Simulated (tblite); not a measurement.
# Geometry relaxation of C7H14F2 (part 1 of 2)

C7H14F2, computed with GFN2-xTB geometry optimisation, gas phase (tblite 0.8.0).

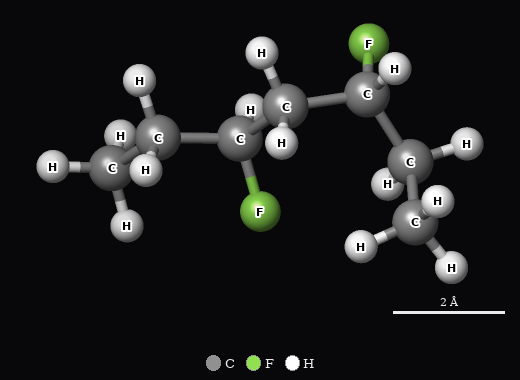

**Figure 1.** The input geometry (ball-and-stick view, seen at a tilt). Bond lengths as drawn: C–C 1.51 to 1.54 Å, C–F 1.37 to 1.38 Å and C–H 1.09 to 1.11 Å.

## The input
```
{"job": {"xc": "GFN2-xTB", "basis": "xTB", "kind": "relax"}, "charge": 0, "multiplicity": 1}
C      3.246000     0.836000     0.103700
C      2.129200     0.168200     0.895800
C      0.903000    -0.093000     0.053700
F      0.421500     1.127700    -0.374500
C     -0.205400    -0.787300     0.857300
C     -1.361700    -1.283700    -0.023000
F     -0.850300    -2.214300    -0.883900
C     -2.093000    -0.235600    -0.847600
C     -2.755200     0.841100    -0.017400
H      4.110100     1.008000     0.741500
H      3.541700     0.214200    -0.743200
H      2.902700     1.804200    -0.281900
H      2.506900    -0.780000     1.321800
H      1.877400     0.809400     1.748900
H      1.155200    -0.661700    -0.837700
H      0.224900    -1.655200     1.370400
H     -0.587400    -0.105900     1.624700
H     -2.076700    -1.814000     0.618800
H     -2.869800    -0.753200    -1.433000
H     -1.422200     0.209800    -1.585500
H     -3.346400     1.516900    -0.658300
H     -2.021700     1.457400     0.508900
H     -3.433400     0.418200     0.734600
```

The first line tells a small driver script what to run in tblite; the rest is the geometry in Å.

Launch command:
```bash
OMP_NUM_THREADS=1 python <driver script> task.json out
```

## The program's output
```
step      E/eV     max force
  0    -860.12058    1.027
  1    -860.15725    0.221
  2    -860.16181    0.136
  3    -860.16461    0.110
  4    -860.16696    0.130
  5    -860.16887    0.119
  6    -860.17000    0.074
  7    -860.17076    0.064
  8    -860.17141    0.053
  9    -860.17201    0.060
 10    -860.17253    0.058
 11    -860.17300    0.064
 12    -860.17346    0.056
 13    -860.17393    0.054
 14    -860.17433    0.040
 15    -860.17433    0.040
 16    -860.17451    0.032
 17    -860.17486    0.030
 18    -860.17499    0.030
 19    -860.17535    0.028
 20    -860.17556    0.029
 21    -860.17580    0.026
 22    -860.17601    0.029
 23    -860.17628    0.032
 24    -860.17654    0.034
 25    -860.17683    0.039
 26    -860.17716    0.040
 27    -860.17753    0.044
 28    -860.17792    0.043
 29    -860.17834    0.045
 30    -860.17880    0.043
 31    -860.17927    0.041
 32    -860.17964    0.037
 33    -860.17990    0.032
 34    -860.18010    0.030
 35    -860.18029    0.035
 36    -860.18048    0.029
 37    -860.18064    0.029
 38    -860.18078    0.025
 39    -860.18093    0.029
 40    -860.18111    0.036
 41    -860.18131    0.034
 42    -860.18151    0.031
 43    -860.18171    0.031
 44    -860.18192    0.039
 45    -860.18215    0.041
 46    -860.18241    0.035
 47    -860.18266    0.028
 48    -860.18287    0.029
 49    -860.18302    0.028
 50    -860.18316    0.022
 51    -860.18328    0.024
 52    -860.18340    0.025
 53    -860.18349    0.025
 54    -860.18359    0.023
 55    -860.18368    0.021
 56    -860.18377    0.020
 57    -860.18386    0.020
 58    -860.18394    0.020
 59    -860.18403    0.021
 60    -860.18412    0.023
 61    -860.18422    0.025
 62    -860.18434    0.024
 63    -860.18450    0.027
 64    -860.18468    0.033
 65    -860.18485    0.027
 66    -860.18500    0.028
 67    -860.18514    0.024
 68    -860.18530    0.029
 69    -860.18545    0.027
 70    -860.18555    0.021
 71    -860.18562    0.022
 72    -860.18569    0.021
 73    -860.18579    0.029
 74    -860.18589    0.025
 75    -860.18596    0.012
 76    -860.18599    0.010
 77    -860.18601    0.011
 78    -860.18603    0.010
 79    -860.18606    0.010
 80    -860.18608    0.009
 81    -860.18609    0.010
 82    -860.18611    0.010
 83    -860.18613    0.008
 84    -860.18614    0.007
 85    -860.18615    0.008
 86    -860.18616    0.008
 87    -860.18618    0.008
 88    -860.18619    0.009
 89    -860.18620    0.009
 90    -860.18622    0.011
 91    -860.18624    0.012
 92    -860.18626    0.010
 93    -860.18628    0.009
 94    -860.18629    0.008
 95    -860.18631    0.010
 96    -860.18632    0.008
 97    -860.18633    0.007
 98    -860.18634    0.006
 99    -860.18635    0.006
100    -860.18637    0.007
101    -860.18638    0.009
102    -860.18639    0.009
103    -860.18641    0.006
104    -860.18642    0.007
105    -860.18643    0.005
106    -860.18643    0.004
107    -860.18644    0.004
```

## Trajectory as extended XYZ (Å, eV, eV/Å), 12 frames, from step=0 to step=107
```
23
Properties=species:S:1:pos:R:3:forces:R:3 step=0 energy=-860.12058
C     3.2460    0.8360    0.1037   -0.0710   0.2520  -0.2470
C     2.1292    0.1682    0.8958    0.7370  -0.2540   0.6680
C     0.9030   -0.0930    0.0537   -0.4200   0.0080   0.4800
F     0.4215    1.1277   -0.3745   -0.0010   0.2160  -0.1580
C    -0.2054   -0.7873    0.8573    0.0110   0.0090   0.0070
C    -1.3617   -1.2837   -0.0230   -0.0140   0.3840   0.4810
F    -0.8503   -2.2143   -0.8839    0.1880  -0.5300  -0.3680
C    -2.0930   -0.2356   -0.8476   -0.3590  -0.0330  -0.5150
C    -2.7552    0.8411   -0.0174   -0.3620   0.6020   0.3040
H     4.1101    1.0080    0.7415   -0.0120  -0.0270  -0.0580
H     3.5417    0.2142   -0.7432    0.0080   0.0740   0.1140
H     2.9027    1.8042   -0.2819    0.1040  -0.2670   0.0780
H     2.5069   -0.7800    1.3218   -0.2250   0.2490  -0.2670
H     1.8774    0.8094    1.7489   -0.1520  -0.0370  -0.1510
H     1.1552   -0.6617   -0.8377    0.0100  -0.1350  -0.2510
H     0.2249   -1.6552    1.3704   -0.0280   0.1010  -0.1400
H    -0.5874   -0.1059    1.6247    0.0310  -0.0460  -0.1900
H    -2.0767   -1.8140    0.6188   -0.0750  -0.0820   0.0160
H    -2.8698   -0.7532   -1.4330    0.1550  -0.0230   0.1700
H    -1.4222    0.2098   -1.5855    0.1010   0.0170   0.1840
H    -3.3464    1.5169   -0.6583    0.2740  -0.3500   0.2280
H    -2.0217    1.4574    0.5089   -0.0660  -0.1310  -0.1570
H    -3.4334    0.4182    0.7346    0.1660   0.0040  -0.2260
23
Properties=species:S:1:pos:R:3:forces:R:3 step=9 energy=-860.17201
C     3.2504    0.8388    0.1053    0.0010  -0.0060  -0.0060
C     2.1444    0.1664    0.9134    0.0340   0.0120  -0.0070
C     0.8976   -0.0799    0.0658    0.0370   0.0130   0.0050
F     0.4429    1.1522   -0.3777   -0.0070   0.0110  -0.0030
C    -0.2127   -0.7773    0.8500   -0.0010   0.0060  -0.0070
C    -1.3674   -1.2820   -0.0173   -0.0300   0.0040  -0.0230
F    -0.8592   -2.2415   -0.8840    0.0110  -0.0250   0.0060
C    -2.1025   -0.2380   -0.8527   -0.0310   0.0510  -0.0030
C    -2.7608    0.8468   -0.0108   -0.0100   0.0060   0.0190
H     4.1254    1.0145    0.7276   -0.0440  -0.0070  -0.0040
H     3.5449    0.2135   -0.7352   -0.0070  -0.0060   0.0150
H     2.9029    1.7936   -0.2824    0.0070  -0.0110   0.0030
H     2.4974   -0.7874    1.3060   -0.0100  -0.0150   0.0030
H     1.8657    0.8068    1.7535    0.0160  -0.0220   0.0070
H     1.1464   -0.6567   -0.8339   -0.0080   0.0380  -0.0220
H     0.2238   -1.6450    1.3481    0.0180   0.0240   0.0200
H    -0.6023   -0.0996    1.6093   -0.0160   0.0000  -0.0060
H    -2.0836   -1.8207    0.6183   -0.0070   0.0000   0.0400
H    -2.8664   -0.7658   -1.4280    0.0160  -0.0020  -0.0390
H    -1.4075    0.2192   -1.5560    0.0160  -0.0200  -0.0160
H    -3.3423    1.5065   -0.6507    0.0040  -0.0360   0.0050
H    -2.0137    1.4517    0.4953   -0.0040  -0.0150   0.0000
H    -3.4280    0.4109    0.7304    0.0140   0.0010   0.0120
23
Properties=species:S:1:pos:R:3:forces:R:3 step=19 energy=-860.17535
C     3.2506    0.8341    0.1062    0.0060   0.0010  -0.0100
C     2.1445    0.1627    0.9131    0.0240   0.0060  -0.0100
C     0.8958   -0.0692    0.0642    0.0200   0.0080   0.0020
F     0.4450    1.1684   -0.3694   -0.0070   0.0030   0.0160
C    -0.2144   -0.7698    0.8458    0.0010   0.0060  -0.0070
C    -1.3690   -1.2838   -0.0172   -0.0200   0.0060  -0.0050
F    -0.8656   -2.2532   -0.8754    0.0150   0.0000   0.0120
C    -2.1012   -0.2405   -0.8563   -0.0060   0.0260  -0.0080
C    -2.7608    0.8401   -0.0105   -0.0110   0.0080   0.0130
H     4.1225    1.0131    0.7307   -0.0170  -0.0040  -0.0010
H     3.5469    0.2070   -0.7318    0.0050  -0.0140   0.0080
H     2.9024    1.7865   -0.2858    0.0040   0.0060   0.0050
H     2.4935   -0.7968    1.2964   -0.0160  -0.0050  -0.0010
H     1.8733    0.7973    1.7602    0.0050  -0.0230  -0.0030
H     1.1430   -0.6357   -0.8425   -0.0140   0.0170  -0.0110
H     0.2279   -1.6303    1.3515   -0.0010   0.0130   0.0110
H    -0.6108   -0.0902    1.6002   -0.0020  -0.0010  -0.0030
H    -2.0838   -1.8134    0.6277   -0.0150  -0.0080   0.0190
H    -2.8602   -0.7640   -1.4423    0.0140  -0.0110  -0.0050
H    -1.4002    0.2178   -1.5527    0.0140  -0.0010  -0.0210
H    -3.3501    1.4961   -0.6454   -0.0070  -0.0140  -0.0140
H    -2.0139    1.4478    0.4913    0.0090   0.0040   0.0000
H    -3.4201    0.4031    0.7363   -0.0010  -0.0230   0.0140
23
Properties=species:S:1:pos:R:3:forces:R:3 step=29 energy=-860.17834
C     3.2566    0.8240    0.1043    0.0180   0.0040  -0.0060
C     2.1466    0.1504    0.9024    0.0180   0.0110   0.0090
C     0.8875   -0.0526    0.0622    0.0060   0.0140   0.0270
F     0.4353    1.1980   -0.3324    0.0150   0.0060   0.0020
C    -0.2169   -0.7558    0.8513   -0.0010   0.0080  -0.0150
C    -1.3672   -1.2773   -0.0114   -0.0010  -0.0090   0.0000
F    -0.8577   -2.2567   -0.8536    0.0030  -0.0190  -0.0010
C    -2.0921   -0.2409   -0.8637   -0.0050   0.0020  -0.0110
C    -2.7640    0.8290   -0.0156   -0.0220   0.0140   0.0150
H     4.1202    1.0077    0.7375    0.0160  -0.0190   0.0130
H     3.5638    0.1952   -0.7280    0.0040  -0.0060  -0.0130
H     2.9139    1.7772   -0.2902   -0.0250  -0.0060  -0.0070
H     2.4840   -0.8191    1.2710    0.0030  -0.0040  -0.0270
H     1.8870    0.7715    1.7623   -0.0040   0.0030   0.0080
H     1.1159   -0.5955   -0.8646   -0.0180   0.0080   0.0400
H     0.2248   -1.6107    1.3678    0.0000   0.0270  -0.0170
H    -0.6147   -0.0685    1.5987    0.0020  -0.0170  -0.0130
H    -2.0900   -1.7954    0.6345    0.0030  -0.0230   0.0080
H    -2.8419   -0.7702   -1.4554   -0.0190  -0.0180  -0.0030
H    -1.3915    0.2188   -1.5594    0.0360   0.0190   0.0110
H    -3.3749    1.4704   -0.6436   -0.0180   0.0070  -0.0220
H    -2.0269    1.4520    0.4811    0.0260   0.0140  -0.0160
H    -3.4025    0.3754    0.7387   -0.0360  -0.0140   0.0190
23
Properties=species:S:1:pos:R:3:forces:R:3 step=38 energy=-860.18078
C     3.2654    0.8133    0.1012    0.0030  -0.0030   0.0000
C     2.1525    0.1410    0.8963    0.0020  -0.0080   0.0100
C     0.8803   -0.0271    0.0684   -0.0020  -0.0080   0.0140
F     0.4403    1.2370   -0.2959   -0.0040  -0.0160  -0.0040
C    -0.2223   -0.7373    0.8541    0.0020  -0.0040   0.0060
C    -1.3666   -1.2756   -0.0064    0.0090  -0.0060   0.0040
F    -0.8515   -2.2636   -0.8352    0.0120   0.0090  -0.0180
C    -2.0888   -0.2448   -0.8674    0.0010  -0.0080  -0.0050
C    -2.7765    0.8183   -0.0225   -0.0070   0.0090   0.0030
H     4.1259    0.9948    0.7397    0.0100   0.0040   0.0000
H     3.5785    0.1834   -0.7281   -0.0160   0.0020  -0.0170
H     2.9203    1.7650   -0.2950    0.0090   0.0020  -0.0030
H     2.4798   -0.8418    1.2364    0.0040  -0.0120   0.0030
H     1.9106    0.7461    1.7727    0.0060   0.0010   0.0050
H     1.0897   -0.5579   -0.8691    0.0010   0.0230   0.0030
H     0.2285   -1.5850    1.3731   -0.0040   0.0020   0.0080
H    -0.6308   -0.0536    1.5982    0.0080  -0.0010   0.0020
H    -2.0881   -1.7928    0.6423   -0.0010   0.0040   0.0050
H    -2.8264   -0.7770   -1.4715   -0.0100  -0.0160  -0.0060
H    -1.3787    0.2246   -1.5476    0.0070   0.0030  -0.0070
H    -3.4055    1.4438   -0.6491   -0.0090   0.0010  -0.0230
H    -2.0418    1.4573    0.4576   -0.0050   0.0210   0.0130
H    -3.3996    0.3589    0.7419   -0.0160   0.0000   0.0080
```

Cost: the GFN2-xTB geometry optimisation behind this (23 atoms in its input) took 1.1 s of wall time on one thread of Arm Neoverse N1. The host was shared with other jobs, which can slow a run.
